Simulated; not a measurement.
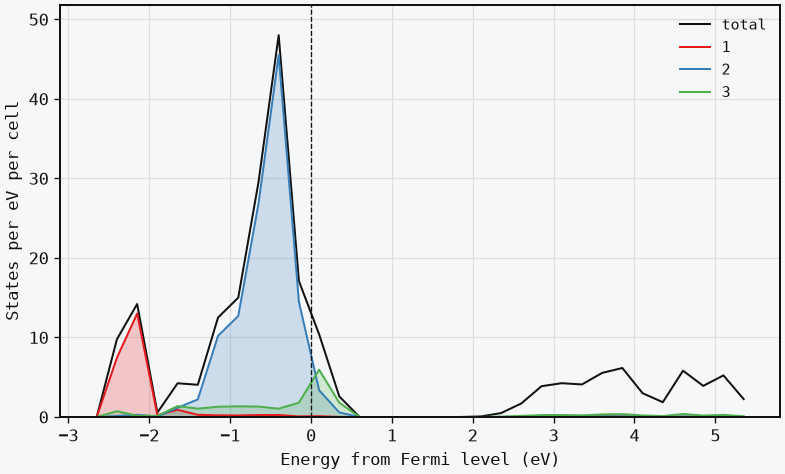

Density of states. Energies are counted from the Fermi level. The partial curves are projected on Löwdin-orthogonalised atomic shells; they sum to less than the total at higher energies, where shells without a projector contribute.

Calculation on K4Pt3Cl, space group P1 (No. 1), 8 atoms in the cell, a cell with substituted atoms.

Computed with an electronic-structure code: DFT with PBE, PAW plane waves, no spin polarisation, 3×3×3 k mesh, 420 eV cutoff.

Q: The numbered curves are projections. Which is which? The candidates: Cl 3p, Pt 5d, Pt 6s.

A: 1 is Cl 3p; 2 is Pt 5d; 3 is Pt 6s.

Q: What is the density of states at the Fermi level?

A: It is a metal. The density of states at the Fermi level isn't well fixed here: it changes fast, and within 0.3 eV it runs from 4.1 to 36 per eV and cell.

The structure was built from a prototype or by substitution, so it need not be a known phase. The electron count is odd and the run has no spin polarisation, so a magnetic state may lie lower. The atoms aren't at rest in this cell (largest force 2.5 eV/Å), so the relaxed material can differ. Spin-orbit coupling is left out, which matters for Pt.

Run time: the run behind this (8 atoms in its input) took 25 s (wall time) on 2 threads (processor not recorded). The program was a development build.
